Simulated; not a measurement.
# Calculations on CH5BO2Se

Part 1: Relaxation

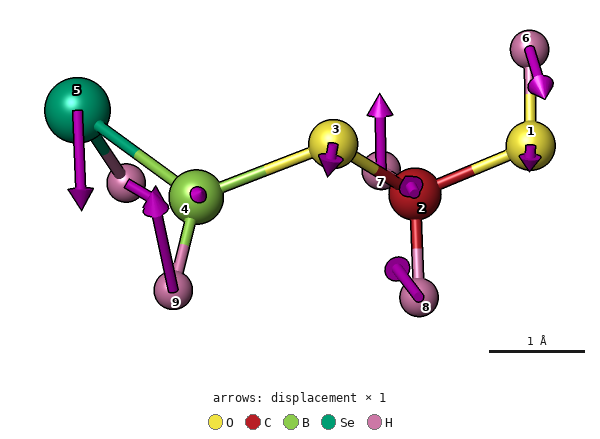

A relaxation of CH5BO2Se. The starting structure is drawn; purple arrows show the displacements, at their true length. The two geometries are superimposed by the best rigid fit.

Style: ball-and-stick. Shown from a free direction.

The run was meant to prepare an end point of a later path (torsion) calculation, from a guessed geometry; whether the relaxed structure still is that end point isn't judged here.

Level of theory: RHF/def2-SVP.

The input:
```yaml
crystal:
  periodic: [false, false, false]
  atoms:
    - { symbol: O, position_ang: [-2.178, 0.5925, -0.1223] }
    - { symbol: C, position_ang: [-1.0181, -0.0643, -0.0978] }
    - { symbol: O, position_ang: [-0.0508, 0.7072, -0.7496] }
    - { symbol: B, position_ang: [1.325, -0.0299, -0.7026] }
    - { symbol: Se, position_ang: [2.5463, 0.233, 0.7998] }
    - { symbol: H, position_ang: [-2.1056, 1.4533, 0.4397] }
    - { symbol: H, position_ang: [-0.7237, -0.2681, 0.9731] }
    - { symbol: H, position_ang: [-1.1311, -1.0133, -0.633] }
    - { symbol: H, position_ang: [1.5316, -0.7626, -1.5361] }
    - { symbol: H, position_ang: [1.8874, -0.8989, 1.6317] }
basis:
  gaussian: { orbitals: def2-SVP }
hamiltonian:
  xc: hf
relax:
  f_tol: 0.015
  max_steps: 40
```

Run as
```bash
dft run input.yaml --threads 2 --pin off --max-ram 3072MiB --backend cpu --events-out ev --progress --plain --runs-dir out
```

Q: What happened in the run?

A: After 25 accepted moves (28 points after the start) the energy has fallen by 2.096 eV. The largest force component goes from 4.9 to 0.0067 eV/Å. The line search rejected the trial steps at points 16, 19, 22 of the run, counted from 0. H9 moves most after the best rigid fit: 1.30 Å. Largest moves by element: H 1.30 Å, Se 1.08 Å, O 0.38 Å, C 0.37 Å, B 0.19 Å. Near-neighbour distances that change, for instance: O3–B4 1.562 → 1.335 Å, Se5–H10 1.552 → 1.455 Å, O1–H6 1.031 → 0.946 Å, B4–H9 1.129 → 1.196 Å. Bond angles that change, for instance: C2–O3–B4 109.6° → 129.0°, Se5–B4–H9 122.7° → 114.0°, B4–Se5–H10 92.8° → 100.5°. Among other motions, groups turn about O3–B4 by about 90°, B4–Se5 by about 90°. Cost: 23 s on 2 threads of AMD EPYC 9R45 96-Core Processor (Zen 5), on a shared host, peak memory 0.29 GiB.

Part 2: Relaxation

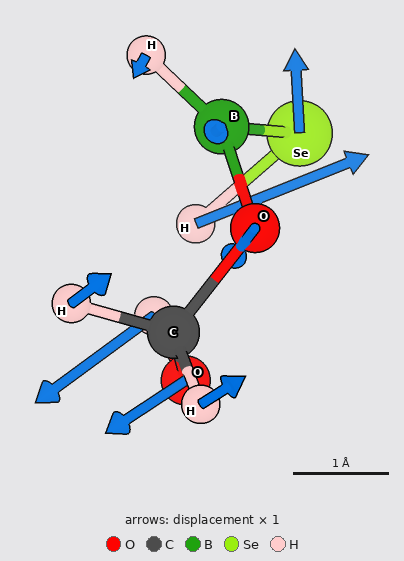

A relaxation of CH₅BO₂Se. The starting structure is drawn; blue arrows show the displacements, at their true length. The two geometries are superimposed by the best rigid fit.

The picture is a ball-and-stick view, seen from a free direction.

The run was meant to prepare an end point of a later path (torsion) calculation, from a guessed geometry; whether the relaxed structure still is that end point isn't judged here.

Computed with RHF/def2-SVP.

Input file:
```yaml
crystal:
  periodic: [false, false, false]
  atoms:
    - { symbol: O, position_ang: [-2.178, 0.5925, -0.1223] }
    - { symbol: C, position_ang: [-1.0181, -0.0643, -0.0978] }
    - { symbol: O, position_ang: [-0.0508, 0.7072, -0.7496] }
    - { symbol: B, position_ang: [0.07907, 2.09208, -0.03995] }
    - { symbol: Se, position_ang: [-1.05507, 3.59315, -0.56757] }
    - { symbol: H, position_ang: [-2.1056, 1.4533, 0.4397] }
    - { symbol: H, position_ang: [-0.7237, -0.2681, 0.9731] }
    - { symbol: H, position_ang: [-1.1311, -1.0133, -0.633] }
    - { symbol: H, position_ang: [0.80167, 2.14777, 0.8255] }
    - { symbol: H, position_ang: [-2.1892, 3.17675, 0.40596] }
basis:
  gaussian: { orbitals: def2-SVP }
hamiltonian:
  xc: hf
relax:
  f_tol: 0.015
  max_steps: 40
```

Launched with:
```bash
dft run input.yaml --threads 2 --pin off --max-ram 3072MiB --backend cpu --events-out ev --progress --plain --runs-dir out
```

> What did the optimiser do to the structure, and how much energy did it gain?

After 30 accepted moves (35 points after the start) the energy has fallen by 258.7 kJ/mol. The largest force component goes from 4.9 to 0.0068 eV/Å. The line search rejected the trial steps at points 15, 16, 19, 25, 26 of the run, counted from 0. The forces were under the threshold at step 27 (counted from 0), but the run went on from there. The atom that moves furthest after the best rigid fit is H10 (1.97 Å). By element the largest moves are H 1.97 Å, O 1.30 Å, Se 0.90 Å, B 0.41 Å, C 0.09 Å. Among the contacts that change: O3–B4 1.562 → 1.336 Å, Se5–H10 1.552 → 1.455 Å, O1–H6 1.031 → 0.945 Å, B4–H9 1.129 → 1.201 Å. Bond angles that change, for instance: C2–O3–B4 109.6° → 125.0°, Se5–B4–H9 122.7° → 116.9°, O3–B4–H9 116.5° → 122.0°. Among other motions, groups turn about O3–B4 by about 90°, B4–Se5 by about 90°, C2–O3 by about 60°.

Part 3: Path

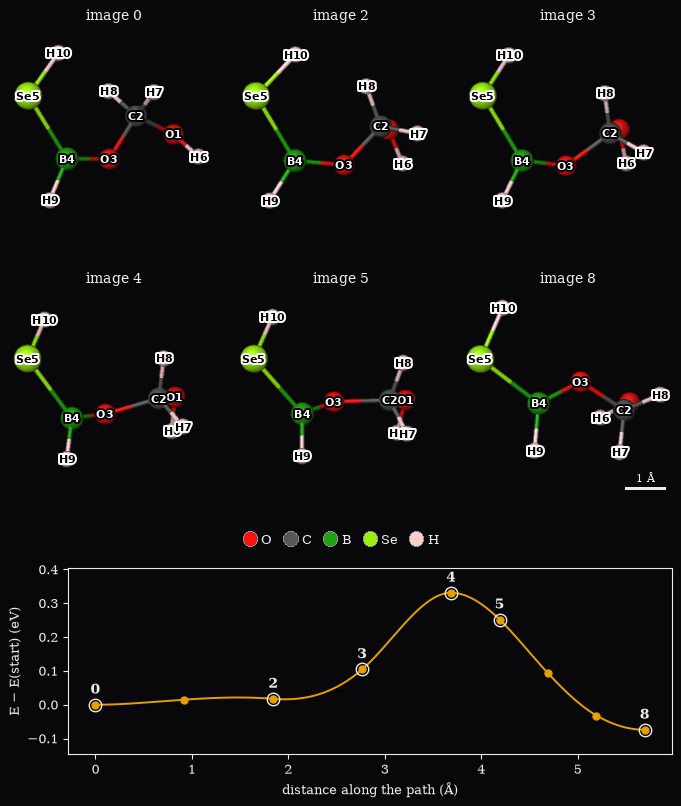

A search for the minimum-energy path of CH₅BO₂Se by the nudged elastic band. Images are numbered from 0 (start) to 8 (end). Style: ball-and-stick. Shown at a tilt.

Computed with an electronic-structure code, RHF/def2-SVP. Run with 7 movable images; climbing image; force threshold 0.05 eV/Å; iteration limit 60; starting path by image-dependent pair potential.

Describe the mechanism and the energy profile.

Answer. The highest point, image 4, lies 0.33 eV above the start and 0.41 eV above the end; the end is at −0.07 eV relative to the start. The motion is a rotation about the C2–O3 bond by about 65°, with a turn of about 180° about O3–B4. No bond forms or breaks between the ends. Among the angles between lasting bonds that change up to the highest image: O3–B4–Se5 127.2° → 122.6°, O3–B4–H9 118.8° → 122.2°. The band converged in 23 iterations, with a climbing image at the top.
